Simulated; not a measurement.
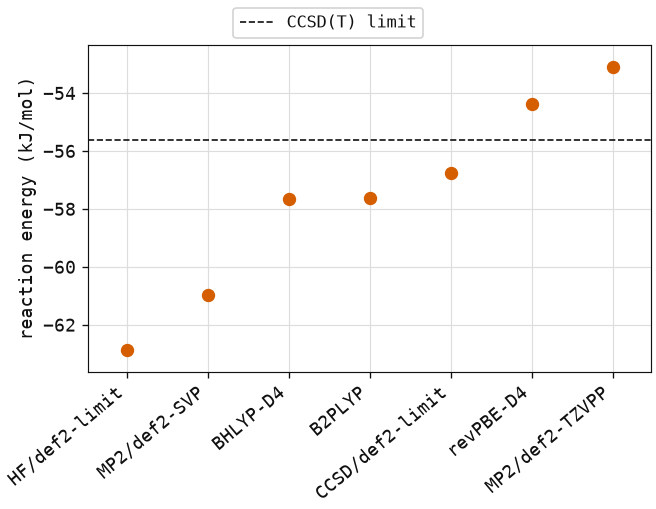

Electronic reaction energy of C₂H₈AlNO (C[CH2][Al]([NH2])[OH]) + HF (F) → C₂H₇AlFN (C[CH2][Al]([NH2])[F]) + H₂O (O) (SMILES in brackets) at several levels (functionals in def2-TZVPP unless a basis is named), isolated molecules at PBE0-D4 triple-zeta geometries, minima by their frequencies, no zero-point or thermal terms. The line is frozen-core CCSD(T) at the basis limit (MP2 extrapolated from triple and quadruple zeta, plus CCSD(T) less MP2 in a smaller set). B2PLYP holds a correlation term that converges slowly with the basis, so part of the distance to the limit is basis error. No dispersion term is added to B2PLYP. The distance of MP2/def2-SVP and MP2/def2-TZVPP to the limit includes basis error.

Q: What range do the values span, the line included?

A: From −62.9 kJ/mol (HF/def2-limit) to −53.1 kJ/mol (MP2/def2-TZVPP).

Q: What do zero-point energy and temperature add?

A: Zero-point change 2.9 kJ/mol; at 298.15 K and 1 bar the CCSD(T) limit plus thermal terms gives an enthalpy of reaction of −53.2 and a free energy of −55.0 kJ/mol (harmonic PBE0-D4 modes, ideal gas).

Known limits of this run: one conformer of each flexible molecule.
